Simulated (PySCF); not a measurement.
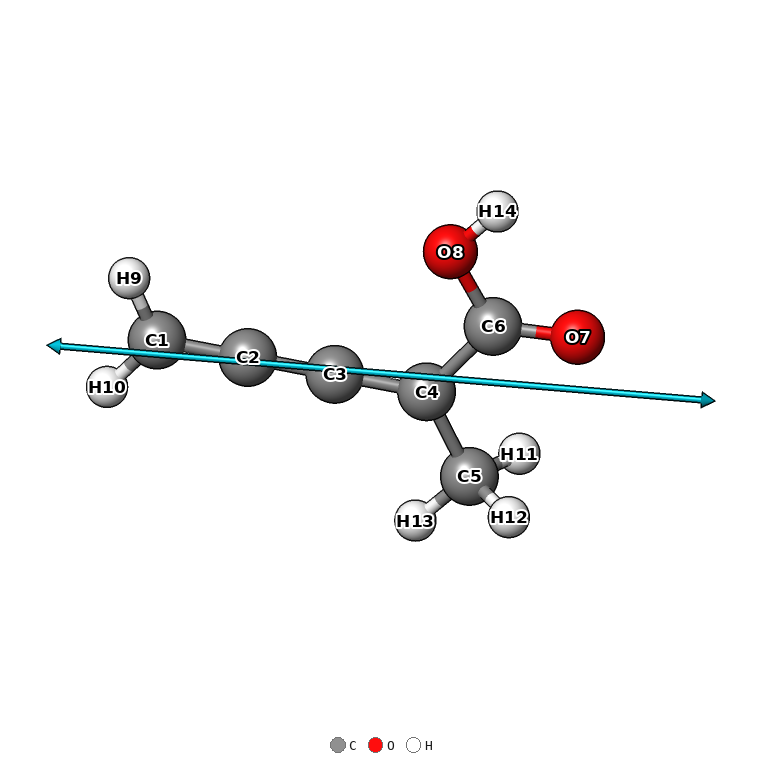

The double arrow shows the direction of the transition dipole to excited singlet state 2 (its length means nothing). The computed structure is the end point of a GFN2-xTB optimisation. No frequency run is at hand to confirm it as a minimum. Method: TDDFT CAM-B3LYP/def2-SVPD, vertical, gas phase, core orbitals frozen in the response (PySCF 2.14.0).

Question. How is the transition polarised?

Answer. Nearly parallel to the C6–O7 bond.

Question. Give its energy, strength and character.

Answer. 4.82 eV (257 nm), oscillator strength 0.64, mainly HOMO → LUMO (weight 0.95); transition dipole 5.91 D.

The TDDFT CAM-B3LYP/def2-SVPD run behind this (14 atoms in its input) took 75 s of wall time on one thread (processor not recorded).
